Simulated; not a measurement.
Run report: Ti24Bi2O46 (charge −2), geometry relaxation (part 1 of 3)

The run: geometry relaxation of Ti24Bi2O46 (defect cell, 72 atoms in the cell, total charge −2). Method and program: DFT, PBEsol, PAW, plane waves.

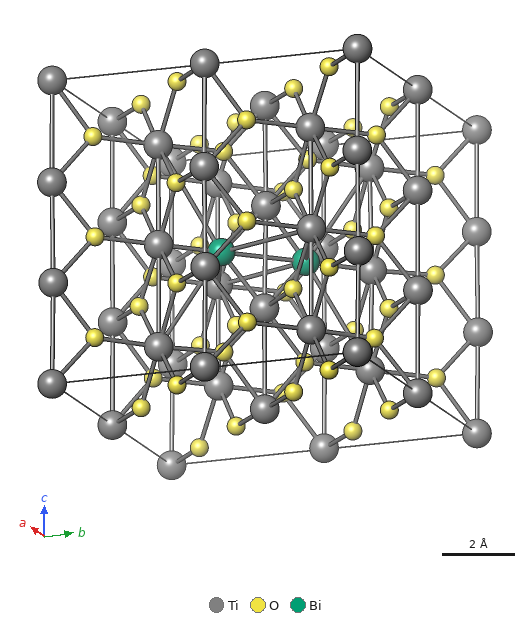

**Figure 1.** The structure as given in the input (ball-and-stick view of the cell of the calculation, seen at an oblique angle).

The input
```yaml
crystal:
  lattice:
    - [9.182828, 0.000000, 0.000000]
    - [0.000000, 9.182828, 0.000000]
    - [0.000000, 0.000000, 8.816612]
  atoms:
    - { symbol: Ti, position: [0.003028, 0.000340, 0.998690] }
    - { symbol: Ti, position: [0.001984, 0.003563, 0.332028] }
    - { symbol: Ti, position: [0.998148, 0.997764, 0.664751] }
    - { symbol: Ti, position: [0.000189, 0.498623, 0.003456] }
    - { symbol: Ti, position: [0.999583, 0.500496, 0.333371] }
    - { symbol: Ti, position: [0.003702, 0.498257, 0.662240] }
    - { symbol: Ti, position: [0.500607, 0.001077, 0.997756] }
    - { symbol: Ti, position: [0.502965, 0.002865, 0.335998] }
    - { symbol: Ti, position: [0.499009, 0.000027, 0.666431] }
    - { symbol: Ti, position: [0.502137, 0.500700, 0.997530] }
    - { symbol: Ti, position: [0.500250, 0.498889, 0.330779] }
    - { symbol: Ti, position: [0.497870, 0.502995, 0.668446] }
    - { symbol: Ti, position: [0.252629, 0.251945, 0.167577] }
    - { symbol: Ti, position: [0.247874, 0.248261, 0.499690] }
    - { symbol: Ti, position: [0.253667, 0.248690, 0.833959] }
    - { symbol: Ti, position: [0.253085, 0.748683, 0.166830] }
    - { symbol: Ti, position: [0.244990, 0.751515, 0.497231] }
    - { symbol: Ti, position: [0.251597, 0.745551, 0.834355] }
    - { symbol: Ti, position: [0.751186, 0.250901, 0.162447] }
    - { symbol: Ti, position: [0.748148, 0.249259, 0.499689] }
    - { symbol: Ti, position: [0.753450, 0.250124, 0.827383] }
    - { symbol: Ti, position: [0.748873, 0.749243, 0.167084] }
    - { symbol: Ti, position: [0.746419, 0.748767, 0.500417] }
    - { symbol: Ti, position: [0.751927, 0.747519, 0.832504] }
    - { symbol: O, position: [0.150879, 0.149133, 0.001398] }
    - { symbol: O, position: [0.157574, 0.155129, 0.335245] }
    - { symbol: O, position: [0.152603, 0.151134, 0.666107] }
    - { symbol: O, position: [0.158413, 0.654938, 0.001164] }
    - { symbol: O, position: [0.149850, 0.656478, 0.335495] }
    - { symbol: O, position: [0.150673, 0.650800, 0.667275] }
    - { symbol: O, position: [0.652890, 0.154829, 0.997827] }
    - { symbol: O, position: [0.653772, 0.148507, 0.332364] }
    - { symbol: O, position: [0.653799, 0.154550, 0.665814] }
    - { symbol: O, position: [0.649273, 0.652948, 0.998561] }
    - { symbol: O, position: [0.652152, 0.651653, 0.338152] }
    - { symbol: O, position: [0.651643, 0.653281, 0.664898] }
    - { symbol: O, position: [0.347849, 0.346646, 0.998862] }
    - { symbol: O, position: [0.345867, 0.347030, 0.331816] }
    - { symbol: O, position: [0.348427, 0.348829, 0.668337] }
    - { symbol: O, position: [0.346342, 0.847768, 0.999625] }
    - { symbol: O, position: [0.348077, 0.847042, 0.334338] }
    - { symbol: O, position: [0.345959, 0.845826, 0.666295] }
    - { symbol: O, position: [0.847772, 0.348541, 0.000294] }
    - { symbol: O, position: [0.846357, 0.347309, 0.336704] }
    - { symbol: O, position: [0.849792, 0.346160, 0.666616] }
    - { symbol: O, position: [0.844288, 0.845031, 0.998012] }
    - { symbol: O, position: [0.848468, 0.847256, 0.335783] }
    - { symbol: O, position: [0.841934, 0.846579, 0.667271] }
    - { symbol: O, position: [0.100051, 0.402664, 0.168343] }
    - { symbol: O, position: [0.091583, 0.408382, 0.502564] }
    - { symbol: O, position: [0.097789, 0.401408, 0.832454] }
    - { symbol: O, position: [0.096689, 0.904459, 0.166777] }
    - { symbol: O, position: [0.097973, 0.901353, 0.505279] }
    - { symbol: O, position: [0.098013, 0.900803, 0.834225] }
    - { symbol: O, position: [0.596943, 0.403944, 0.170131] }
    - { symbol: O, position: [0.598793, 0.403601, 0.830591] }
    - { symbol: O, position: [0.596147, 0.896791, 0.164370] }
    - { symbol: O, position: [0.599612, 0.901584, 0.500582] }
    - { symbol: O, position: [0.597512, 0.903849, 0.833059] }
    - { symbol: O, position: [0.402983, 0.096727, 0.168633] }
    - { symbol: O, position: [0.406463, 0.095842, 0.501236] }
    - { symbol: O, position: [0.406654, 0.094526, 0.835507] }
    - { symbol: O, position: [0.403705, 0.593497, 0.168786] }
    - { symbol: O, position: [0.404956, 0.603165, 0.835259] }
    - { symbol: O, position: [0.899630, 0.099307, 0.168516] }
    - { symbol: O, position: [0.899800, 0.100372, 0.500567] }
    - { symbol: O, position: [0.900497, 0.093765, 0.831555] }
    - { symbol: O, position: [0.903545, 0.600991, 0.165853] }
    - { symbol: O, position: [0.901489, 0.598449, 0.499900] }
    - { symbol: O, position: [0.903385, 0.598143, 0.832856] }
    - { symbol: Bi, position: [0.602003, 0.397389, 0.498920] }
    - { symbol: Bi, position: [0.401257, 0.595408, 0.500095] }
  symmetry: { detect: false }
kpoints:
  mp_grid: { grid: [1, 1, 1], shift: [0.25, 0.25, 0.25] }
hamiltonian:
  xc: pbesol
total_charge: -2
scf:
  occupations: { method: fermi_dirac, width: 0.01 }
relax:
  f_tol: 0.03
  max_steps: 80
  escape_saddle: false
  adjacent_minimum: "off"
output:
  forces: true
  eigenvalues: true
  populations: true
  charged_corrections: { epsilon: 100 }
```

Run as:
```bash
dft run in.yaml --threads 8 --pin off --max-ram 15200MiB --runs-dir r --events-out ev --progress --plain
```

Log
```
Pseudopotentials: kind: paw
Functional definition: PBEsol
  exchange = pbesol_x
  correlation = pbesol_c
Crystal: 72 atoms, lattice volume = 743.455 Å³
Basis set: ecut = 420 eV, 14577 PW (Γ), exchange–correlation on 128×128×120 points (8 copies of the dense FFT grid, shifted against one another)
Bands: 370, of which v1, the nominal top of the filled ones, is band 298 counted from 1 (297 counted from 0)
Symmetry: 1 space group operations
k-points: 1
Non-local potential: Ti, projectors of the file, l = 0: 3, l = 1: 2, l = 2: 3, l = 3: 1
Non-local potential: O, projectors of the file, l = 0: 2, l = 1: 2, l = 2: 1
Non-local potential: Bi, projectors of the file, l = 0: 2, l = 1: 2, l = 2: 2, l = 3: 2
PAW form: soft (Blöchl's): semilocal exchange-correlation on the pseudo side does not see the compensation charge
PAW frozen core: Ti, regenerated for the run's functional, and the local potential with it (the file was generated under x = pbe(κ = 0.804, μ = 0.2195149727645171), c = pbe(β = 0.06672455060314922))
PAW frozen core: O, regenerated for the run's functional, and the local potential with it (the file was generated under x = pbe(κ = 0.804, μ = 0.2195149727645171), c = pbe(β = 0.06672455060314922))
PAW frozen core: Bi, regenerated for the run's functional, and the local potential with it (the file was generated under x = pbe(κ = 0.804, μ = 0.2195149727645171), c = pbe(β = 0.06672455060314922))
PAW one-centre angular grid: Ti, 590 points (default); XC on 64 Gauss nodes
PAW one-centre angular grid: O, 110 points (default); XC on 64 Gauss nodes
PAW one-centre angular grid: Bi, 590 points (default); XC on 64 Gauss nodes
Initial density: superposition of atomic densities (neutral atoms scaled as one to the charged cell's electrons: chi_scale 0, normalization atom), corrected by the library's trained network
Initial wavefunctions: pseudopotential atomic-orbital guess
Functional: x = pbesol(κ = 0.804, μ = 0.12345679012345678), c = pbesol(β = 0.046)
SCF iter   1: F=—  HF=-109690.334006 eV  |F-HF|=—  |Δ(HF+E_count)|=         —  Δρ=2.84e-2  dr2=6.13e0  ethr=1.77e-3  ⟨swp⟩=6.0  Hψ=1377  notcnv=0  defer=35
preconditioner: auto → LDOS  [metal: Δε(μ)=0.019 eV  Ē_g=10.331 eV  σ=0.010 eV  W_gap=0.44  n_scr=250 (ndim 8)  ℏωp=27.4 eV  f_vac=0.018  D(μ)=80.45/eV (n_scr^D=1084)  β→1.0]
SCF iter   2: F=—  HF=-109690.586351 eV  |F-HF|=—  |Δ(HF+E_count)|=   2.52e-1  Δρ=3.36e-2  dr2=7.15e0  ethr=1.03e-3  ⟨swp⟩=3.0  Hψ=719  notcnv=0  defer=52
SCF iter   3: F=—  HF=-109689.267173 eV  |F-HF|=—  |Δ(HF+E_count)|=    1.32e0  Δρ=8.95e-3  dr2=1.17e0  ethr=1.03e-3  ⟨swp⟩=2.0  Hψ=530  notcnv=0  defer=52
SCF iter   4: F=—  HF=-109689.240127 eV  |F-HF|=—  |Δ(HF+E_count)|=   2.70e-2  Δρ=7.57e-3  dr2=8.21e-1  ethr=1.97e-4  ⟨swp⟩=2.0  Hψ=441  notcnv=0  defer=56
SCF iter   5: F=—  HF=-109689.196247 eV  |F-HF|=—  |Δ(HF+E_count)|=   4.39e-2  Δρ=5.10e-3  dr2=3.83e-1  ethr=1.38e-4  ⟨swp⟩=2.0  Hψ=473  notcnv=0  defer=56
SCF iter   6: F=—  HF=-109689.168216 eV  |F-HF|=—  |Δ(HF+E_count)|=   2.80e-2  Δρ=3.27e-3  dr2=1.49e-1  ethr=6.43e-5  ⟨swp⟩=2.0  Hψ=473  notcnv=0  defer=56
SCF iter   7: F=—  HF=-109689.158921 eV  |F-HF|=—  |Δ(HF+E_count)|=   9.29e-3  Δρ=1.94e-3  dr2=5.23e-2  ethr=2.49e-5  ⟨swp⟩=3.0  Hψ=476  notcnv=0  defer=56
SCF iter   8: F=—  HF=-109689.156416 eV  |F-HF|=—  |Δ(HF+E_count)|=   2.51e-3  Δρ=1.26e-3  dr2=2.20e-2  ethr=8.77e-6  ⟨swp⟩=2.0  Hψ=354  notcnv=0  defer=56
SCF iter   9: F=—  HF=-109689.155255 eV  |F-HF|=—  |Δ(HF+E_count)|=   1.16e-3  Δρ=7.99e-4  dr2=8.42e-3  ethr=3.69e-6  ⟨swp⟩=2.0  Hψ=515  notcnv=0  defer=56
SCF iter  10: F=—  HF=-109689.154712 eV  |F-HF|=—  |Δ(HF+E_count)|=   5.43e-4  Δρ=5.26e-4  dr2=3.91e-3  ethr=1.41e-6  ⟨swp⟩=2.0  Hψ=464  notcnv=0  defer=56
SCF iter  11: F=—  HF=-109689.154551 eV  |F-HF|=—  |Δ(HF+E_count)|=   1.61e-4  Δρ=3.96e-4  dr2=2.44e-3  ethr=6.55e-7  ⟨swp⟩=2.0  Hψ=316  notcnv=0  defer=56
SCF iter  12: F=—  HF=-109689.154413 eV  |F-HF|=—  |Δ(HF+E_count)|=   1.38e-4  Δρ=2.73e-4  dr2=9.91e-4  ethr=4.09e-7  ⟨swp⟩=2.0  Hψ=317  notcnv=0  defer=56
SCF iter  13: F=—  HF=-109689.154327 eV  |F-HF|=—  |Δ(HF+E_count)|=   8.57e-5  Δρ=1.62e-4  dr2=3.51e-4  ethr=1.66e-7  ⟨swp⟩=2.0  Hψ=458  notcnv=0  defer=56
SCF iter  14: F=—  HF=-109689.154308 eV  |F-HF|=—  |Δ(HF+E_count)|=   1.91e-5  Δρ=1.04e-4  dr2=1.45e-4  ethr=5.88e-8  ⟨swp⟩=2.0  Hψ=500  notcnv=0  defer=56
SCF iter  15: F=—  HF=-109689.154301 eV  |F-HF|=—  |Δ(HF+E_count)|=   7.39e-6  Δρ=6.76e-5  dr2=6.93e-5  ethr=2.44e-8  ⟨swp⟩=2.0  Hψ=458  notcnv=0  defer=56
SCF iter  16: F=—  HF=-109689.154297 eV  |F-HF|=—  |Δ(HF+E_count)|=   4.28e-6  Δρ=4.78e-5  dr2=3.10e-5  ethr=1.16e-8  ⟨swp⟩=1.0  Hψ=370  notcnv=0  defer=56
SCF iter  17: F=-109689.154282 eV  HF=-109689.154295 eV  |F-HF|=1.33e-5  |Δ(HF+E_count)|=   1.72e-6  Δρ=3.52e-5  dr2=1.50e-5  ethr=3.78e-9  ⟨swp⟩=10.0  Hψ=1350  notcnv=0
SCF 1 converged in 17 iterations: F = -109689.154282 eV  dr2 = 1.50e-5
  greatest PAW one-centre occupation: 1.002 electrons in one spin orbital (limit 2), on the Ti atom at site 11 (counted from 0), in its partial waves of l = 1
relax step   1: F+E_penalty+E_count = -109689.15428168 eV  Δ(F+E_penalty+E_count) = +0.000e0 eV  max|allowed force component| = 2.888e1 eV/Å  Δτ_max = 0.0000 Å  (17 SCF iters, dr2 threshold 2.25e-5 eV, accepted)
Initial density: handed on by an earlier stage of this run
Initial wavefunctions: those handed on with the density
iter 1 solved again at ethr=2.77e-3 eV; its pass at ethr=3.10e-3 eV (dr2=1.65e1 eV) is discarded
preconditioner: auto → Resta (q_TF=auto, 2.630 Å⁻¹)  ε∞=7.9  [insulator: Δε(μ)=0.025 eV  Ē_g=10.423 eV  σ=0.010 eV  W_gap=0.56  n_scr=250 (ndim 8)  ℏωp=27.4 eV  f_vac=0.009  D(μ)=70.81/eV (n_scr^D=890)  ε∞_Penn≈7.9]
preconditioner: auto → Kerker (q_TF=auto, 2.630 Å⁻¹)  [metal: Δε(μ)=0.011 eV  Ē_g=10.448 eV  σ=0.010 eV  W_gap=0.26  n_scr=250 (ndim 8)  ℏωp=27.4 eV  f_vac=0.010  D(μ)=94.04/eV (n_scr^D=1340)]
relax step   2: F+E_penalty+E_count = -109703.42889146 eV  Δ(F+E_penalty+E_count) = -1.427e1 eV  max|allowed force component| = 1.198e1 eV/Å  Δτ_max = 0.1948 Å  (8 SCF iters, dr2 threshold 1.00e-4 eV, accepted)
[... from here on the SCF iterations and repeated set-up lines of each step are left out, up to the last step ...]
relax step   3: F+E_penalty+E_count = -109709.92765988 eV  Δ(F+E_penalty+E_count) = -6.499e0 eV  max|allowed force component| = 7.917e0 eV/Å  Δτ_max = 0.1715 Å  (8 SCF iters, dr2 threshold 1.00e-4 eV, accepted)
relax step   4: F+E_penalty+E_count = -109713.72708969 eV  Δ(F+E_penalty+E_count) = -3.799e0 eV  max|allowed force component| = 3.148e0 eV/Å  Δτ_max = 0.1996 Å  (7 SCF iters, dr2 threshold 1.00e-4 eV, accepted)
relax step   5: F+E_penalty+E_count = -109715.14442243 eV  Δ(F+E_penalty+E_count) = -1.417e0 eV  max|allowed force component| = 1.070e0 eV/Å  Δτ_max = 0.2000 Å  (7 SCF iters, dr2 threshold 1.00e-4 eV, accepted)
relax step   6: F+E_penalty+E_count = -109715.64251473 eV  Δ(F+E_penalty+E_count) = -4.981e-1 eV  max|allowed force component| = 5.935e-1 eV/Å  Δτ_max = 0.1950 Å  (6 SCF iters, dr2 threshold 1.00e-4 eV, accepted)
relax step   7: F+E_penalty+E_count = -109716.02384058 eV  Δ(F+E_penalty+E_count) = -3.813e-1 eV  max|allowed force component| = 9.208e-1 eV/Å  Δτ_max = 0.1904 Å  (7 SCF iters, dr2 threshold 4.07e-5 eV, accepted)
relax step   8: F+E_penalty+E_count = -109716.49575932 eV  Δ(F+E_penalty+E_count) = -4.719e-1 eV  max|allowed force component| = 5.987e-1 eV/Å  Δτ_max = 0.1953 Å  (6 SCF iters, dr2 threshold 1.00e-4 eV, accepted)
relax step   9: F+E_penalty+E_count = -109716.74755938 eV  Δ(F+E_penalty+E_count) = -2.518e-1 eV  max|allowed force component| = 1.448e0 eV/Å  Δτ_max = 0.1462 Å  (7 SCF iters, dr2 threshold 1.00e-4 eV, accepted)
relax step  10: F+E_penalty+E_count = -109716.97642235 eV  Δ(F+E_penalty+E_count) = -2.289e-1 eV  max|allowed force component| = 3.373e-1 eV/Å  Δτ_max = 0.0658 Å  (7 SCF iters, dr2 threshold 1.00e-4 eV, accepted)
relax step  11: F+E_penalty+E_count = -109716.91408247 eV  Δ(F+E_penalty+E_count) = +6.234e-2 eV  max|allowed force component| = 8.265e-1 eV/Å  Δτ_max = 0.2000 Å  (9 SCF iters, dr2 threshold 7.11e-6 eV, rejected (line search))
relax step  12: F+E_penalty+E_count = -109717.11958993 eV  Δ(F+E_penalty+E_count) = -1.432e-1 eV  max|allowed force component| = 3.591e-1 eV/Å  Δτ_max = 0.0976 Å  (9 SCF iters, accepted)
relax step  13: F+E_penalty+E_count = -109717.17012550 eV  Δ(F+E_penalty+E_count) = -5.054e-2 eV  max|allowed force component| = 2.974e-1 eV/Å  Δτ_max = 0.1000 Å  (8 SCF iters, dr2 threshold 8.06e-6 eV, accepted)
relax step  14: F+E_penalty+E_count = -109717.22046199 eV  Δ(F+E_penalty+E_count) = -5.034e-2 eV  max|allowed force component| = 3.197e-1 eV/Å  Δτ_max = 0.1011 Å  (6 SCF iters, dr2 threshold 6.07e-5 eV, accepted)
relax step  15: F+E_penalty+E_count = -109717.31764940 eV  Δ(F+E_penalty+E_count) = -9.719e-2 eV  max|allowed force component| = 4.810e-1 eV/Å  Δτ_max = 0.1921 Å  (6 SCF iters, dr2 threshold 7.01e-5 eV, accepted)
relax step  16: F+E_penalty+E_count = -109717.38630282 eV  Δ(F+E_penalty+E_count) = -6.865e-2 eV  max|allowed force component| = 7.462e-1 eV/Å  Δτ_max = 0.1134 Å  (6 SCF iters, dr2 threshold 1.00e-4 eV, accepted)
relax step  17: F+E_penalty+E_count = -109717.49103644 eV  Δ(F+E_penalty+E_count) = -1.047e-1 eV  max|allowed force component| = 6.472e-1 eV/Å  Δτ_max = 0.0665 Å  (6 SCF iters, dr2 threshold 1.00e-4 eV, accepted)
relax step  18: F+E_penalty+E_count = -109717.47044389 eV  Δ(F+E_penalty+E_count) = +2.059e-2 eV  max|allowed force component| = 9.796e-1 eV/Å  Δτ_max = 0.2000 Å  (7 SCF iters, dr2 threshold 1.00e-4 eV, rejected (line search))
relax step  19: F+E_penalty+E_count = -109717.61736092 eV  Δ(F+E_penalty+E_count) = -1.263e-1 eV  max|allowed force component| = 4.258e-1 eV/Å  Δτ_max = 0.0986 Å  (10 SCF iters, accepted)
relax step  20: F+E_penalty+E_count = -109717.66578960 eV  Δ(F+E_penalty+E_count) = -4.843e-2 eV  max|allowed force component| = 2.005e-1 eV/Å  Δτ_max = 0.1000 Å  (6 SCF iters, dr2 threshold 7.85e-5 eV, accepted)
relax step  21: F+E_penalty+E_count = -109717.64712920 eV  Δ(F+E_penalty+E_count) = +1.866e-2 eV  max|allowed force component| = 4.355e-1 eV/Å  Δτ_max = 0.1500 Å  (11 SCF iters, dr2 threshold 8.92e-6 eV, rejected (line search))
relax step  22: F+E_penalty+E_count = -109717.70573267 eV  Δ(F+E_penalty+E_count) = -3.994e-2 eV  max|allowed force component| = 8.790e-2 eV/Å  Δτ_max = 0.0736 Å  (9 SCF iters, accepted)
relax step  23: F+E_penalty+E_count = -109717.71332718 eV  Δ(F+E_penalty+E_count) = -7.595e-3 eV  max|allowed force component| = 9.647e-2 eV/Å  Δτ_max = 0.0455 Å  (10 SCF iters, dr2 threshold 1.48e-6 eV, accepted)
relax step  24: F+E_penalty+E_count = -109717.72114517 eV  Δ(F+E_penalty+E_count) = -7.818e-3 eV  max|allowed force component| = 1.110e-1 eV/Å  Δτ_max = 0.0339 Å  (10 SCF iters, dr2 threshold 1.79e-6 eV, accepted)
relax step  25: F+E_penalty+E_count = -109717.73745951 eV  Δ(F+E_penalty+E_count) = -1.631e-2 eV  max|allowed force component| = 1.276e-1 eV/Å  Δτ_max = 0.0788 Å  (10 SCF iters, dr2 threshold 1.23e-5 eV, accepted)
relax step  26: F+E_penalty+E_count = -109717.75547128 eV  Δ(F+E_penalty+E_count) = -1.801e-2 eV  max|allowed force component| = 1.276e-1 eV/Å  Δτ_max = 0.0747 Å  (10 SCF iters, dr2 threshold 1.63e-5 eV, accepted)
relax step  27: F+E_penalty+E_count = -109717.77158773 eV  Δ(F+E_penalty+E_count) = -1.612e-2 eV  max|allowed force component| = 4.645e-1 eV/Å  Δτ_max = 0.1196 Å  (7 SCF iters, dr2 threshold 1.63e-5 eV, accepted)
```

A run of the PBEsol relaxation behind this (72 atoms in its input) took 55 s (wall time) on one NVIDIA GB200 GPU, with 8 threads of Arm Neoverse V2. The host was shared, and the program was a development build.
